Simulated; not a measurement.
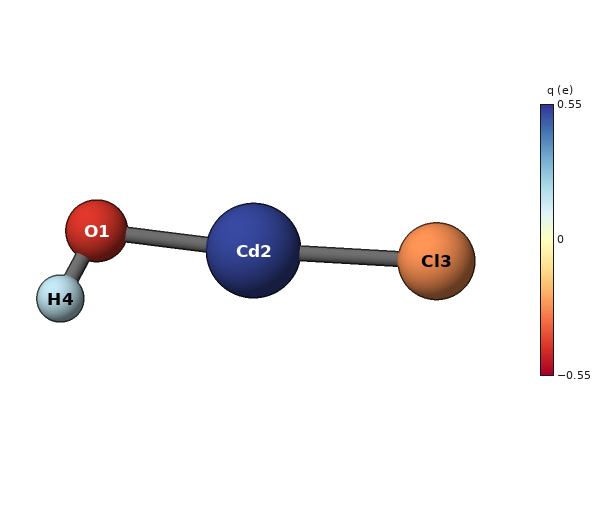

Atoms are coloured by their Mulliken charges. Computed geometry: PBE-D4/def2-SVP optimisation. No frequency run is at hand to confirm it as a minimum. Level of theory: RKS PBE-D4/def2-SVP, core potentials on Cd.

Which atom carries the highest charge (most positive or least negative)?

Answer. Cd2 (0.52 e).

And the lowest?

Answer. O1 (−0.43 e).

List the Mulliken charges.

```
atom  value (e)
  O1      −0.43
 Cd2       0.52
 Cl3      −0.27
  H4       0.18
```

Mulliken values depend strongly on the basis set and can even reverse the polarity of a bond.

Run time: the run behind this (4 atoms in its input) took 3 s on 4 threads (processor not recorded). The program was a development build.
